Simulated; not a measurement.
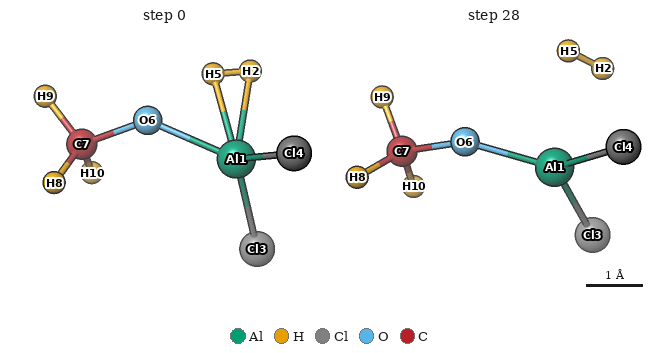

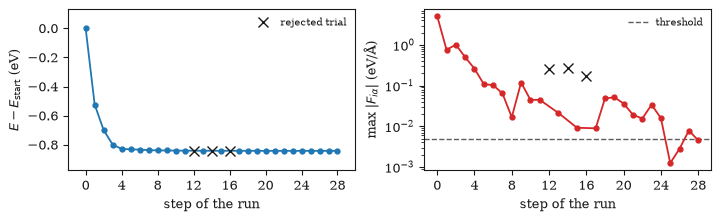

First and last geometry of a relaxation of CH5AlCl2O (started from a transition state, displaced along its imaginary mode), with the history of the run. Style: ball-and-stick. Shown at a tilt.

All numbers below come from RKS PBE0-D4/def2-TZVP.

The input:
```yaml
crystal:
  periodic: [false, false, false]
  atoms:
    - {symbol: Al, position_ang: [-1.265032, 0.437198, -0.197648]}
    - {symbol: H, position_ang: [-1.489719, -1.137803, 0.752547]}
    - {symbol: Cl, position_ang: [-1.384152, 0.009219, -2.238049]}
    - {symbol: Cl, position_ang: [-2.517224, 1.917972, 0.590639]}
    - {symbol: H, position_ang: [-0.841151, -0.959736, 0.830470]}
    - {symbol: O, position_ang: [0.278233, 0.167503, 0.544332]}
    - {symbol: C, position_ang: [1.545221, -0.066899, 0.028327]}
    - {symbol: H, position_ang: [1.992882, 0.894383, -0.222559]}
    - {symbol: H, position_ang: [2.164915, -0.563510, 0.781838]}
    - {symbol: H, position_ang: [1.516126, -0.698428, -0.869796]}
basis:
  gaussian: {orbitals: def2-TZVP}
hamiltonian: {xc: pbe0, dispersion: d4}
relax: {f_tol: 0.005, max_steps: 200}
```

Run as
```bash
dft run in.yaml --threads 8 --pin off --events-out ev --progress --plain --max-ram 19148MiB
```

Q: What do the curves and the structures tell?

A: It converged. H5 moves most after the best rigid fit: 0.62 Å. Largest moves by element: H 0.62 Å, O 0.52 Å, Cl 0.33 Å, Al 0.27 Å, C 0.21 Å. Near-neighbour distances that change, for instance: Al1–H5 1.786 → 2.297 Å, Al1–H2 1.853 → 2.327 Å, H2–H5 0.677 → 0.755 Å, Al1–O6 1.733 → 1.669 Å. Among the angles between lasting bonds that change: Cl3–Al1–O6 115.9° → 120.7°, Al1–O6–C7 132.8° → 135.3°. Among other motions, groups turn about O6–C7 by about 40°, Al1–O6 by about 25°. After 25 accepted moves (28 points after the start) the energy has fallen by 0.842 eV. The largest force component goes from 5.1 to 0.0045 eV/Å. The line search rejected the trial steps at points 12, 14, 16 of the run, counted from 0. The forces were under the threshold at step 25 (counted from 0), but the run went on from there. The run took 71 s on 8 threads of Arm Neoverse V1 (shared host).
